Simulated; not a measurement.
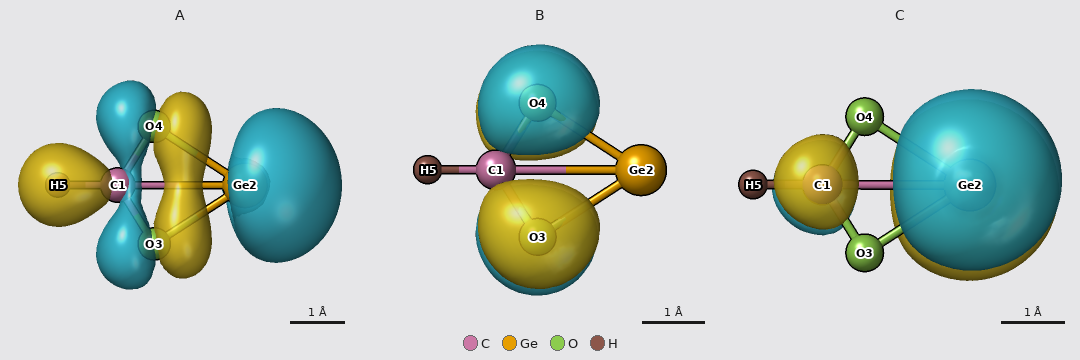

Figure. CHGeO2 (charge +1). Three frontier orbitals at ±0.1 Å⁻³ᐟ² (yellow and cyan are the two phases), in no order.

Geometry: PBE-D3(BJ)/def2-SVP.

These are results of an electronic-structure code, isolated molecule in a Gaussian basis; Kohn-Sham density functional theory, functional PBE0, not measurements.

```xyz
5

C    -1.9114    1.8439    0.8113
Ge    0.0674    1.1374   -0.2694
O    -1.7891    1.8795   -0.4701
O    -0.8983    1.4028    1.4726
H    -2.8433    2.1768    1.3204
```

Order the three orbitals by energy and name them.

Answer. B is the HOMO−1 (−15.79 eV). Its weight (Hirshfeld) is mainly on O4 (about 45 %) and O3 (about 45 %); it changes sign across the molecular plane (π type). A is the HOMO (−15.21 eV). By Hirshfeld shares it lies mainly on Ge2 (about 50 %), O3 (about 20 %), O4 (about 20 %), C1 (about 10 %) and H5 (about 5 %); it is symmetric in the molecular plane (an in-plane orbital: σ, lone-pair or in-plane π type). C is the LUMO (−9.44 eV). By Hirshfeld shares it lies mainly on Ge2 (about 85 %) and C1 (about 10 %); it changes sign across the molecular plane (π type).

What is the HOMO–LUMO gap?

Answer. 5.77 eV between the orbital energies.

Time and hardware: the run behind this (5 atoms in its input) took 6.6 s of wall time on one thread of Arm Neoverse V2. Command: `dft run input.yaml --threads 1 --pin off --max-ram 2610MiB --events-out events.jsonl --progress --plain --runs-dir runs`. The host was shared with other jobs. The program was a development build.
